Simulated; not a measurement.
# Run report: Si2H6O2, molecular dynamics (part 1 of 3)

System: Si2H6O2.
Method: RHF/def2-SVP.

It belongs to a series of runs on one base structure; here: dynamics from the last frame of an earlier run. Figures and captions count atoms from 1; the log counts them from 0 in places.

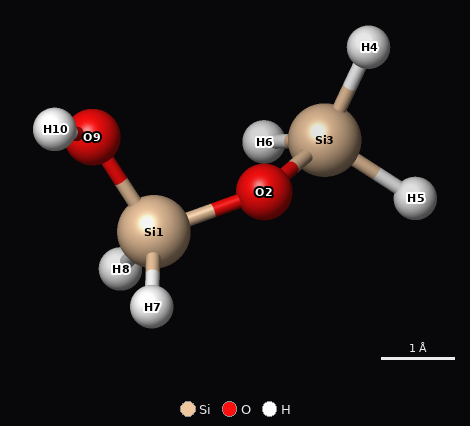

**Figure 1.** The starting structure (ball-and-stick view, seen at a tilt; atoms are numbered from 1 in the order of the input).

Input file
```yaml
crystal:
  periodic: [false, false, false]
  atoms:
    - { symbol: Si, position_ang: [-0.120747, -0.070126, -0.002491] }
    - { symbol: O, position_ang: [-0.325401, -0.311325, 1.613251] }
    - { symbol: Si, position_ang: [-1.540239, -0.261359, 2.714327] }
    - { symbol: H, position_ang: [-1.67285, -1.552423, 3.435598] }
    - { symbol: H, position_ang: [-1.108101, 0.630705, 3.855113] }
    - { symbol: H, position_ang: [-2.722718, 0.327259, 2.068674] }
    - { symbol: H, position_ang: [1.255625, 0.292774, -0.337889] }
    - { symbol: H, position_ang: [-1.103863, 1.02848, -0.335037] }
    - { symbol: O, position_ang: [-0.616821, -1.429981, -0.690445] }
    - { symbol: H, position_ang: [-0.092814, -1.959615, -1.30145] }
basis:
  gaussian: { orbitals: def2-SVP }
hamiltonian:
  xc: hf
md:
  timestep: 0.5
  n_steps: 150
  ensemble: nvt_langevin
  temperature: 700.0
  initial_velocities: maxwell_boltzmann
  seed: 465616
  friction: 0.05
```

Launch command:
```bash
dft run input.yaml --threads 1 --pin off --max-ram 2048MiB --backend cpu --events-out ev --progress --plain --runs-dir out
```

What the program printed
```
Engine: dft, aarch64-unknown-linux-gnu
Functional definition: HF
  exchange = exact_x
  correlation = 0
950 factors; integrals over basis functions are off by at most 4.7e-4 eV
mean field evaluation 1: about -19885.0777 eV, gradient 4.3e1 eV
mean field evaluation 2: about -19885.0784 eV, gradient 4.3e1 eV
mean field evaluation 4: about -19888.8088 eV, gradient 2.9e0 eV
mean field evaluation 8: about -19888.8386 eV, gradient 3.6e-2 eV
mean field -19888.83860829 eV, -730.9013377158 hartree, gradient 1.6e-5 eV, S^2 0.000000; 0 other end points of the search recorded, 0 dependent functions left out
the calculation of the forces begins
reference -19888.83860829 eV, -730.9013377158 hartree; 25, 25 occupied and 69, 69 virtual orbitals, 950 factors
md step     0: t =     0.00 fs  T =   630.0 K  F+E_penalty+E_count = -19888.83860829 eV  E_kin = 0.814338 eV  (24 SCF iters)
these checks for a lower state are left out or cut short: starts, cluster_reference, orbital_swaps, neighbouring_geometries, increment
950 factors; integrals over basis functions are off by at most 4.9e-4 eV
mean field -19888.84589191 eV, -730.9016053837 hartree, gradient 1.1e-5 eV, S^2 0.000000; 0 other end points of the search recorded, 0 dependent functions left out
the calculation of the forces begins
reference -19888.84589191 eV, -730.9016053837 hartree; 25, 25 occupied and 69, 69 virtual orbitals, 950 factors
md step     1: t =     0.50 fs  T =   646.2 K  F+E_penalty+E_count = -19888.84589191 eV  E_kin = 0.835257 eV  (22 SCF iters)
[... from here on the SCF iterations and repeated set-up lines of each step are left out, up to the last step ...]
md step     2: t =     1.00 fs  T =   658.4 K  F+E_penalty+E_count = -19888.82170283 eV  E_kin = 0.851099 eV  (22 SCF iters)
md step     3: t =     1.50 fs  T =   580.6 K  F+E_penalty+E_count = -19888.77572870 eV  E_kin = 0.750462 eV  (22 SCF iters)
md step     4: t =     2.00 fs  T =   542.8 K  F+E_penalty+E_count = -19888.71909670 eV  E_kin = 0.701618 eV  (22 SCF iters)
md step     5: t =     2.50 fs  T =   527.1 K  F+E_penalty+E_count = -19888.65983600 eV  E_kin = 0.681294 eV  (22 SCF iters)
md step     6: t =     3.00 fs  T =   446.5 K  F+E_penalty+E_count = -19888.61990674 eV  E_kin = 0.577193 eV  (22 SCF iters)
md step     7: t =     3.50 fs  T =   454.2 K  F+E_penalty+E_count = -19888.60604535 eV  E_kin = 0.587119 eV  (22 SCF iters)
md step     8: t =     4.00 fs  T =   543.6 K  F+E_penalty+E_count = -19888.61532236 eV  E_kin = 0.702653 eV  (22 SCF iters)
md step     9: t =     4.50 fs  T =   563.8 K  F+E_penalty+E_count = -19888.63315343 eV  E_kin = 0.728803 eV  (22 SCF iters)
md step    10: t =     5.00 fs  T =   603.4 K  F+E_penalty+E_count = -19888.64965671 eV  E_kin = 0.779946 eV  (21 SCF iters)
md step    11: t =     5.50 fs  T =   596.6 K  F+E_penalty+E_count = -19888.66406839 eV  E_kin = 0.771154 eV  (21 SCF iters)
md step    12: t =     6.00 fs  T =   641.8 K  F+E_penalty+E_count = -19888.66924440 eV  E_kin = 0.829540 eV  (21 SCF iters)
md step    13: t =     6.50 fs  T =   638.3 K  F+E_penalty+E_count = -19888.66392113 eV  E_kin = 0.825008 eV  (22 SCF iters)
md step    14: t =     7.00 fs  T =   574.2 K  F+E_penalty+E_count = -19888.65754441 eV  E_kin = 0.742270 eV  (22 SCF iters)
md step    15: t =     7.50 fs  T =   478.4 K  F+E_penalty+E_count = -19888.66618647 eV  E_kin = 0.618376 eV  (22 SCF iters)
md step    16: t =     8.00 fs  T =   550.2 K  F+E_penalty+E_count = -19888.69170080 eV  E_kin = 0.711184 eV  (22 SCF iters)
md step    17: t =     8.50 fs  T =   576.8 K  F+E_penalty+E_count = -19888.72118765 eV  E_kin = 0.745582 eV  (22 SCF iters)
md step    18: t =     9.00 fs  T =   586.7 K  F+E_penalty+E_count = -19888.74790889 eV  E_kin = 0.758348 eV  (21 SCF iters)
md step    19: t =     9.50 fs  T =   575.1 K  F+E_penalty+E_count = -19888.76459483 eV  E_kin = 0.743432 eV  (21 SCF iters)
md step    20: t =    10.00 fs  T =   618.1 K  F+E_penalty+E_count = -19888.77654901 eV  E_kin = 0.798984 eV  (21 SCF iters)
md step    21: t =    10.50 fs  T =   691.2 K  F+E_penalty+E_count = -19888.78809293 eV  E_kin = 0.893497 eV  (21 SCF iters)
md step    22: t =    11.00 fs  T =   702.6 K  F+E_penalty+E_count = -19888.78999925 eV  E_kin = 0.908187 eV  (25 SCF iters)
md step    23: t =    11.50 fs  T =   703.7 K  F+E_penalty+E_count = -19888.77658792 eV  E_kin = 0.909651 eV  (22 SCF iters)
md step    24: t =    12.00 fs  T =   694.1 K  F+E_penalty+E_count = -19888.75501042 eV  E_kin = 0.897163 eV  (22 SCF iters)
md step    25: t =    12.50 fs  T =   700.9 K  F+E_penalty+E_count = -19888.72313176 eV  E_kin = 0.905979 eV  (22 SCF iters)
md step    26: t =    13.00 fs  T =   652.1 K  F+E_penalty+E_count = -19888.68827012 eV  E_kin = 0.842904 eV  (22 SCF iters)
md step    27: t =    13.50 fs  T =   621.9 K  F+E_penalty+E_count = -19888.66538862 eV  E_kin = 0.803841 eV  (21 SCF iters)
md step    28: t =    14.00 fs  T =   627.4 K  F+E_penalty+E_count = -19888.66087043 eV  E_kin = 0.811035 eV  (22 SCF iters)
md step    29: t =    14.50 fs  T =   701.2 K  F+E_penalty+E_count = -19888.67823985 eV  E_kin = 0.906394 eV  (22 SCF iters)
md step    30: t =    15.00 fs  T =   762.8 K  F+E_penalty+E_count = -19888.70296815 eV  E_kin = 0.985969 eV  (22 SCF iters)
md step    31: t =    15.50 fs  T =   712.0 K  F+E_penalty+E_count = -19888.72450826 eV  E_kin = 0.920307 eV  (22 SCF iters)
md step    32: t =    16.00 fs  T =   783.0 K  F+E_penalty+E_count = -19888.74487906 eV  E_kin = 1.012163 eV  (21 SCF iters)
md step    33: t =    16.50 fs  T =   813.7 K  F+E_penalty+E_count = -19888.77213264 eV  E_kin = 1.051838 eV  (21 SCF iters)
md step    34: t =    17.00 fs  T =   870.6 K  F+E_penalty+E_count = -19888.79323880 eV  E_kin = 1.125392 eV  (21 SCF iters)
md step    35: t =    17.50 fs  T =   886.5 K  F+E_penalty+E_count = -19888.80197727 eV  E_kin = 1.145877 eV  (22 SCF iters)
md step    36: t =    18.00 fs  T =   811.7 K  F+E_penalty+E_count = -19888.80636302 eV  E_kin = 1.049177 eV  (21 SCF iters)
md step    37: t =    18.50 fs  T =   799.0 K  F+E_penalty+E_count = -19888.80082713 eV  E_kin = 1.032764 eV  (22 SCF iters)
md step    38: t =    19.00 fs  T =   709.4 K  F+E_penalty+E_count = -19888.78136259 eV  E_kin = 0.917023 eV  (21 SCF iters)
md step    39: t =    19.50 fs  T =   607.7 K  F+E_penalty+E_count = -19888.74351369 eV  E_kin = 0.785517 eV  (21 SCF iters)
md step    40: t =    20.00 fs  T =   487.4 K  F+E_penalty+E_count = -19888.69908356 eV  E_kin = 0.629983 eV  (22 SCF iters)
md step    41: t =    20.50 fs  T =   398.7 K  F+E_penalty+E_count = -19888.66441723 eV  E_kin = 0.515312 eV  (22 SCF iters)
md step    42: t =    21.00 fs  T =   426.4 K  F+E_penalty+E_count = -19888.65055049 eV  E_kin = 0.551209 eV  (22 SCF iters)
md step    43: t =    21.50 fs  T =   525.0 K  F+E_penalty+E_count = -19888.65703185 eV  E_kin = 0.678623 eV  (22 SCF iters)
md step    44: t =    22.00 fs  T =   598.7 K  F+E_penalty+E_count = -19888.68161042 eV  E_kin = 0.773822 eV  (22 SCF iters)
md step    45: t =    22.50 fs  T =   689.9 K  F+E_penalty+E_count = -19888.71775555 eV  E_kin = 0.891772 eV  (22 SCF iters)
md step    46: t =    23.00 fs  T =   722.8 K  F+E_penalty+E_count = -19888.75516080 eV  E_kin = 0.934258 eV  (25 SCF iters)
md step    47: t =    23.50 fs  T =   797.0 K  F+E_penalty+E_count = -19888.78039927 eV  E_kin = 1.030139 eV  (22 SCF iters)
md step    48: t =    24.00 fs  T =   824.2 K  F+E_penalty+E_count = -19888.78518511 eV  E_kin = 1.065330 eV  (22 SCF iters)
md step    49: t =    24.50 fs  T =   840.4 K  F+E_penalty+E_count = -19888.77247285 eV  E_kin = 1.086270 eV  (22 SCF iters)
md step    50: t =    25.00 fs  T =   817.2 K  F+E_penalty+E_count = -19888.73958032 eV  E_kin = 1.056364 eV  (22 SCF iters)
md step    51: t =    25.50 fs  T =   770.0 K  F+E_penalty+E_count = -19888.69572900 eV  E_kin = 0.995274 eV  (22 SCF iters)
md step    52: t =    26.00 fs  T =   756.5 K  F+E_penalty+E_count = -19888.65974876 eV  E_kin = 0.977880 eV  (21 SCF iters)
md step    53: t =    26.50 fs  T =   710.5 K  F+E_penalty+E_count = -19888.63541037 eV  E_kin = 0.918406 eV  (21 SCF iters)
md step    54: t =    27.00 fs  T =   610.8 K  F+E_penalty+E_count = -19888.62464001 eV  E_kin = 0.789459 eV  (22 SCF iters)
md step    55: t =    27.50 fs  T =   510.5 K  F+E_penalty+E_count = -19888.63583649 eV  E_kin = 0.659882 eV  (22 SCF iters)
md step    56: t =    28.00 fs  T =   567.1 K  F+E_penalty+E_count = -19888.66147989 eV  E_kin = 0.733023 eV  (22 SCF iters)
md step    57: t =    28.50 fs  T =   524.3 K  F+E_penalty+E_count = -19888.68475737 eV  E_kin = 0.677713 eV  (22 SCF iters)
md step    58: t =    29.00 fs  T =   581.3 K  F+E_penalty+E_count = -19888.69451293 eV  E_kin = 0.751438 eV  (21 SCF iters)
md step    59: t =    29.50 fs  T =   529.0 K  F+E_penalty+E_count = -19888.68654812 eV  E_kin = 0.683726 eV  (21 SCF iters)
md step    60: t =    30.00 fs  T =   496.0 K  F+E_penalty+E_count = -19888.67926561 eV  E_kin = 0.641186 eV  (22 SCF iters)
md step    61: t =    30.50 fs  T =   556.0 K  F+E_penalty+E_count = -19888.68328170 eV  E_kin = 0.718732 eV  (22 SCF iters)
md step    62: t =    31.00 fs  T =   505.9 K  F+E_penalty+E_count = -19888.67827392 eV  E_kin = 0.653889 eV  (22 SCF iters)
md step    63: t =    31.50 fs  T =   539.7 K  F+E_penalty+E_count = -19888.65467579 eV  E_kin = 0.697675 eV  (22 SCF iters)
md step    64: t =    32.00 fs  T =   417.6 K  F+E_penalty+E_count = -19888.60340585 eV  E_kin = 0.539787 eV  (22 SCF iters)
md step    65: t =    32.50 fs  T =   347.7 K  F+E_penalty+E_count = -19888.53762219 eV  E_kin = 0.449375 eV  (22 SCF iters)
md step    66: t =    33.00 fs  T =   341.7 K  F+E_penalty+E_count = -19888.47805327 eV  E_kin = 0.441714 eV  (22 SCF iters)
md step    67: t =    33.50 fs  T =   290.9 K  F+E_penalty+E_count = -19888.43537562 eV  E_kin = 0.375965 eV  (22 SCF iters)
md step    68: t =    34.00 fs  T =   239.4 K  F+E_penalty+E_count = -19888.41981690 eV  E_kin = 0.309404 eV  (22 SCF iters)
md step    69: t =    34.50 fs  T =   317.2 K  F+E_penalty+E_count = -19888.43774763 eV  E_kin = 0.409980 eV  (25 SCF iters)
md step    70: t =    35.00 fs  T =   394.5 K  F+E_penalty+E_count = -19888.47880139 eV  E_kin = 0.509917 eV  (22 SCF iters)
md step    71: t =    35.50 fs  T =   544.4 K  F+E_penalty+E_count = -19888.53473019 eV  E_kin = 0.703684 eV  (22 SCF iters)
md step    72: t =    36.00 fs  T =   528.6 K  F+E_penalty+E_count = -19888.58065727 eV  E_kin = 0.683234 eV  (22 SCF iters)
md step    73: t =    36.50 fs  T =   544.0 K  F+E_penalty+E_count = -19888.60451629 eV  E_kin = 0.703114 eV  (22 SCF iters)
md step    74: t =    37.00 fs  T =   565.8 K  F+E_penalty+E_count = -19888.61713494 eV  E_kin = 0.731349 eV  (22 SCF iters)
md step    75: t =    37.50 fs  T =   643.9 K  F+E_penalty+E_count = -19888.62804461 eV  E_kin = 0.832268 eV  (23 SCF iters)
md step    76: t =    38.00 fs  T =   671.4 K  F+E_penalty+E_count = -19888.62490681 eV  E_kin = 0.867797 eV  (22 SCF iters)
md step    77: t =    38.50 fs  T =   737.6 K  F+E_penalty+E_count = -19888.61413255 eV  E_kin = 0.953473 eV  (22 SCF iters)
md step    78: t =    39.00 fs  T =   768.8 K  F+E_penalty+E_count = -19888.60158733 eV  E_kin = 0.993784 eV  (22 SCF iters)
md step    79: t =    39.50 fs  T =   796.7 K  F+E_penalty+E_count = -19888.58608214 eV  E_kin = 1.029837 eV  (22 SCF iters)
md step    80: t =    40.00 fs  T =   794.1 K  F+E_penalty+E_count = -19888.57671662 eV  E_kin = 1.026453 eV  (22 SCF iters)
md step    81: t =    40.50 fs  T =   862.9 K  F+E_penalty+E_count = -19888.57138755 eV  E_kin = 1.115327 eV  (22 SCF iters)
md step    82: t =    41.00 fs  T =   729.4 K  F+E_penalty+E_count = -19888.55614668 eV  E_kin = 0.942868 eV  (22 SCF iters)
md step    83: t =    41.50 fs  T =   746.9 K  F+E_penalty+E_count = -19888.53352693 eV  E_kin = 0.965481 eV  (22 SCF iters)
md step    84: t =    42.00 fs  T =   674.3 K  F+E_penalty+E_count = -19888.50400922 eV  E_kin = 0.871623 eV  (22 SCF iters)
md step    85: t =    42.50 fs  T =   715.8 K  F+E_penalty+E_count = -19888.48191303 eV  E_kin = 0.925259 eV  (22 SCF iters)
md step    86: t =    43.00 fs  T =   814.7 K  F+E_penalty+E_count = -19888.47017030 eV  E_kin = 1.053040 eV  (22 SCF iters)
md step    87: t =    43.50 fs  T =   851.6 K  F+E_penalty+E_count = -19888.45772276 eV  E_kin = 1.100770 eV  (22 SCF iters)
md step    88: t =    44.00 fs  T =   788.7 K  F+E_penalty+E_count = -19888.44125904 eV  E_kin = 1.019435 eV  (22 SCF iters)
md step    89: t =    44.50 fs  T =   791.5 K  F+E_penalty+E_count = -19888.42260620 eV  E_kin = 1.023056 eV  (22 SCF iters)
md step    90: t =    45.00 fs  T =   787.7 K  F+E_penalty+E_count = -19888.40726080 eV  E_kin = 1.018152 eV  (22 SCF iters)
md step    91: t =    45.50 fs  T =   840.3 K  F+E_penalty+E_count = -19888.39362437 eV  E_kin = 1.086135 eV  (22 SCF iters)
md step    92: t =    46.00 fs  T =   801.9 K  F+E_penalty+E_count = -19888.37797935 eV  E_kin = 1.036523 eV  (25 SCF iters)
md step    93: t =    46.50 fs  T =   706.3 K  F+E_penalty+E_count = -19888.35690028 eV  E_kin = 0.912967 eV  (22 SCF iters)
md step    94: t =    47.00 fs  T =   724.1 K  F+E_penalty+E_count = -19888.33635357 eV  E_kin = 0.936004 eV  (22 SCF iters)
md step    95: t =    47.50 fs  T =   760.3 K  F+E_penalty+E_count = -19888.32609957 eV  E_kin = 0.982715 eV  (23 SCF iters)
md step    96: t =    48.00 fs  T =   859.2 K  F+E_penalty+E_count = -19888.32442814 eV  E_kin = 1.110664 eV  (22 SCF iters)
md step    97: t =    48.50 fs  T =   812.2 K  F+E_penalty+E_count = -19888.33153336 eV  E_kin = 1.049824 eV  (22 SCF iters)
md step    98: t =    49.00 fs  T =   909.3 K  F+E_penalty+E_count = -19888.34718591 eV  E_kin = 1.175389 eV  (22 SCF iters)
md step    99: t =    49.50 fs  T =   926.9 K  F+E_penalty+E_count = -19888.36589805 eV  E_kin = 1.198048 eV  (22 SCF iters)
md step   100: t =    50.00 fs  T =  1034.2 K  F+E_penalty+E_count = -19888.39714289 eV  E_kin = 1.336856 eV  (23 SCF iters)
md step   101: t =    50.50 fs  T =  1105.8 K  F+E_penalty+E_count = -19888.44029566 eV  E_kin = 1.429419 eV  (22 SCF iters)
md step   102: t =    51.00 fs  T =  1242.8 K  F+E_penalty+E_count = -19888.47866984 eV  E_kin = 1.606459 eV  (22 SCF iters)
md step   103: t =    51.50 fs  T =  1173.3 K  F+E_penalty+E_count = -19888.50114814 eV  E_kin = 1.516569 eV  (22 SCF iters)
md step   104: t =    52.00 fs  T =  1188.5 K  F+E_penalty+E_count = -19888.50416694 eV  E_kin = 1.536276 eV  (22 SCF iters)
md step   105: t =    52.50 fs  T =  1179.0 K  F+E_penalty+E_count = -19888.49011324 eV  E_kin = 1.524009 eV  (22 SCF iters)
md step   106: t =    53.00 fs  T =  1057.0 K  F+E_penalty+E_count = -19888.45976810 eV  E_kin = 1.366235 eV  (22 SCF iters)
md step   107: t =    53.50 fs  T =  1059.7 K  F+E_penalty+E_count = -19888.42462034 eV  E_kin = 1.369761 eV  (22 SCF iters)
md step   108: t =    54.00 fs  T =  1073.9 K  F+E_penalty+E_count = -19888.40073032 eV  E_kin = 1.388166 eV  (22 SCF iters)
md step   109: t =    54.50 fs  T =  1045.1 K  F+E_penalty+E_count = -19888.38493161 eV  E_kin = 1.350875 eV  (22 SCF iters)
md step   110: t =    55.00 fs  T =   932.6 K  F+E_penalty+E_count = -19888.37144632 eV  E_kin = 1.205433 eV  (22 SCF iters)
md step   111: t =    55.50 fs  T =   870.0 K  F+E_penalty+E_count = -19888.35717508 eV  E_kin = 1.124616 eV  (22 SCF iters)
md step   112: t =    56.00 fs  T =   869.7 K  F+E_penalty+E_count = -19888.33331040 eV  E_kin = 1.124223 eV  (22 SCF iters)
md step   113: t =    56.50 fs  T =   785.3 K  F+E_penalty+E_count = -19888.30114155 eV  E_kin = 1.015092 eV  (22 SCF iters)
md step   114: t =    57.00 fs  T =   711.7 K  F+E_penalty+E_count = -19888.26507577 eV  E_kin = 0.919889 eV  (22 SCF iters)
md step   115: t =    57.50 fs  T =   730.8 K  F+E_penalty+E_count = -19888.22719812 eV  E_kin = 0.944629 eV  (25 SCF iters)
md step   116: t =    58.00 fs  T =   659.2 K  F+E_penalty+E_count = -19888.19466157 eV  E_kin = 0.852052 eV  (22 SCF iters)
md step   117: t =    58.50 fs  T =   653.6 K  F+E_penalty+E_count = -19888.17648411 eV  E_kin = 0.844853 eV  (22 SCF iters)
md step   118: t =    59.00 fs  T =   760.1 K  F+E_penalty+E_count = -19888.17516554 eV  E_kin = 0.982550 eV  (22 SCF iters)
md step   119: t =    59.50 fs  T =   756.3 K  F+E_penalty+E_count = -19888.20016436 eV  E_kin = 0.977615 eV  (22 SCF iters)
md step   120: t =    60.00 fs  T =   770.6 K  F+E_penalty+E_count = -19888.26125889 eV  E_kin = 0.996122 eV  (22 SCF iters)
md step   121: t =    60.50 fs  T =   912.7 K  F+E_penalty+E_count = -19888.34749909 eV  E_kin = 1.179763 eV  (22 SCF iters)
md step   122: t =    61.00 fs  T =   889.9 K  F+E_penalty+E_count = -19888.42666889 eV  E_kin = 1.150329 eV  (22 SCF iters)
md step   123: t =    61.50 fs  T =   976.7 K  F+E_penalty+E_count = -19888.47696437 eV  E_kin = 1.262523 eV  (22 SCF iters)
md step   124: t =    62.00 fs  T =   962.7 K  F+E_penalty+E_count = -19888.49129015 eV  E_kin = 1.244435 eV  (22 SCF iters)
md step   125: t =    62.50 fs  T =   862.9 K  F+E_penalty+E_count = -19888.47118802 eV  E_kin = 1.115344 eV  (22 SCF iters)
md step   126: t =    63.00 fs  T =   859.6 K  F+E_penalty+E_count = -19888.42764031 eV  E_kin = 1.111070 eV  (22 SCF iters)
md step   127: t =    63.50 fs  T =   879.4 K  F+E_penalty+E_count = -19888.38777808 eV  E_kin = 1.136773 eV  (21 SCF iters)
md step   128: t =    64.00 fs  T =   848.4 K  F+E_penalty+E_count = -19888.38633018 eV  E_kin = 1.096619 eV  (22 SCF iters)
md step   129: t =    64.50 fs  T =   824.7 K  F+E_penalty+E_count = -19888.40873377 eV  E_kin = 1.065985 eV  (22 SCF iters)
md step   130: t =    65.00 fs  T =   722.5 K  F+E_penalty+E_count = -19888.41503432 eV  E_kin = 0.933905 eV  (22 SCF iters)
md step   131: t =    65.50 fs  T =   630.4 K  F+E_penalty+E_count = -19888.40735554 eV  E_kin = 0.814818 eV  (22 SCF iters)
md step   132: t =    66.00 fs  T =   640.4 K  F+E_penalty+E_count = -19888.40344655 eV  E_kin = 0.827772 eV  (21 SCF iters)
md step   133: t =    66.50 fs  T =   707.1 K  F+E_penalty+E_count = -19888.41376449 eV  E_kin = 0.913969 eV  (22 SCF iters)
md step   134: t =    67.00 fs  T =   748.6 K  F+E_penalty+E_count = -19888.43990577 eV  E_kin = 0.967635 eV  (22 SCF iters)
md step   135: t =    67.50 fs  T =   778.3 K  F+E_penalty+E_count = -19888.47596907 eV  E_kin = 1.006047 eV  (22 SCF iters)
md step   136: t =    68.00 fs  T =   824.9 K  F+E_penalty+E_count = -19888.52327344 eV  E_kin = 1.066275 eV  (22 SCF iters)
md step   137: t =    68.50 fs  T =   744.7 K  F+E_penalty+E_count = -19888.57467990 eV  E_kin = 0.962565 eV  (22 SCF iters)
md step   138: t =    69.00 fs  T =   729.1 K  F+E_penalty+E_count = -19888.61349897 eV  E_kin = 0.942496 eV  (25 SCF iters)
md step   139: t =    69.50 fs  T =   840.8 K  F+E_penalty+E_count = -19888.62781572 eV  E_kin = 1.086755 eV  (22 SCF iters)
md step   140: t =    70.00 fs  T =   800.4 K  F+E_penalty+E_count = -19888.61897003 eV  E_kin = 1.034640 eV  (22 SCF iters)
md step   141: t =    70.50 fs  T =   906.2 K  F+E_penalty+E_count = -19888.59770562 eV  E_kin = 1.171305 eV  (22 SCF iters)
md step   142: t =    71.00 fs  T =   867.6 K  F+E_penalty+E_count = -19888.57621859 eV  E_kin = 1.121481 eV  (21 SCF iters)
md step   143: t =    71.50 fs  T =   826.0 K  F+E_penalty+E_count = -19888.57837546 eV  E_kin = 1.067727 eV  (22 SCF iters)
md step   144: t =    72.00 fs  T =   811.5 K  F+E_penalty+E_count = -19888.61540099 eV  E_kin = 1.048943 eV  (22 SCF iters)
md step   145: t =    72.50 fs  T =   723.0 K  F+E_penalty+E_count = -19888.66338646 eV  E_kin = 0.934597 eV  (22 SCF iters)
md step   146: t =    73.00 fs  T =   670.7 K  F+E_penalty+E_count = -19888.68963858 eV  E_kin = 0.866907 eV  (22 SCF iters)
md step   147: t =    73.50 fs  T =   636.5 K  F+E_penalty+E_count = -19888.70672584 eV  E_kin = 0.822679 eV  (22 SCF iters)
md step   148: t =    74.00 fs  T =   631.3 K  F+E_penalty+E_count = -19888.72585997 eV  E_kin = 0.816022 eV  (22 SCF iters)
```

The run behind this (10 atoms in its input) took 3.1 min of wall time on one thread of Arm Neoverse V2, with a peak memory of 0.17 GiB. The host was shared, and the program was a development build.
